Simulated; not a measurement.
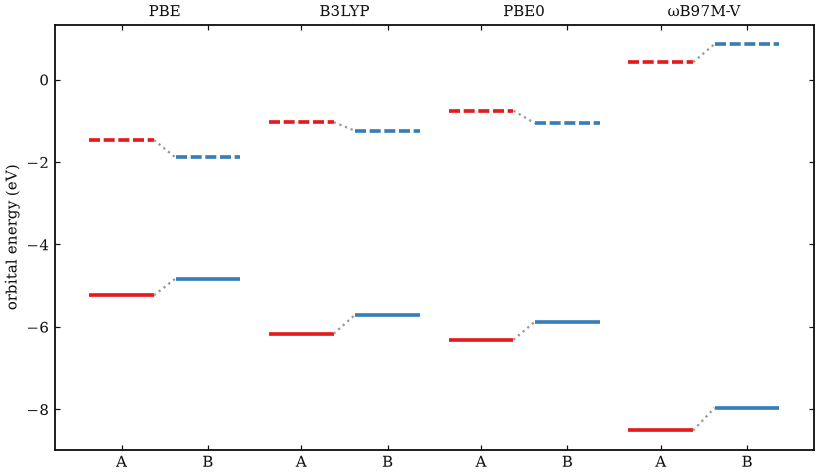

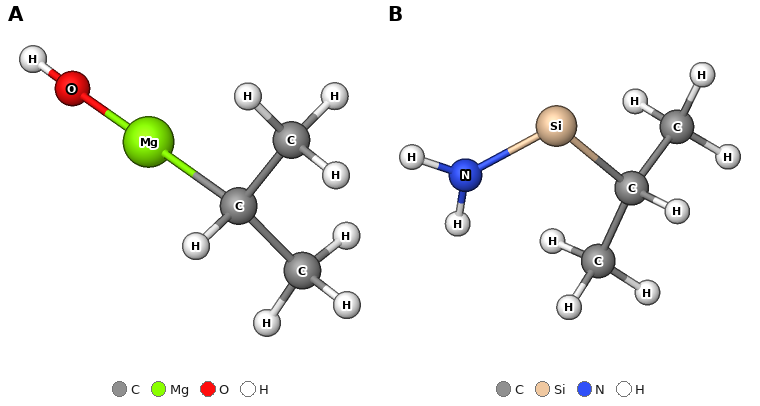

One change: A, C₃H₈MgO (SMILES C[CH](C)[Mg][OH]), becomes B, C₃H₉NSi (SMILES CC(C)[Si]N). MgHO (bound through Mg) on C is replaced by SiNH₂ (bound through Si). HOMO (solid) and LUMO (dashed) computed in def2-TZVPP at PBE0-D4/def2-TZVP geometries, both minima by their frequencies, gas phase. Empty levels above zero depend strongly on the basis.

What does the change do to HOMO and LUMO?

PBE: the HOMO rises by 0.41 eV, the LUMO falls by 0.42 eV, and the separation goes from 3.77 to 2.94 eV. B3LYP: the HOMO rises by 0.46 eV, the LUMO falls by 0.21 eV, and the separation goes from 5.13 to 4.46 eV. PBE0: the HOMO rises by 0.44 eV, the LUMO falls by 0.31 eV, and the separation goes from 5.56 to 4.81 eV. ωB97M-V: the HOMO rises by 0.55 eV, the LUMO rises by 0.44 eV, and the separation goes from 8.94 to 8.83 eV.

Do the functionals agree on the effect?

Not on every direction; the HOMO shift lies between 0.41 and 0.55 eV and the LUMO shift between −0.42 and 0.44 eV, while the separations themselves differ by up to 5.9 eV between functionals.

Caveats: one conformer of each flexible molecule.
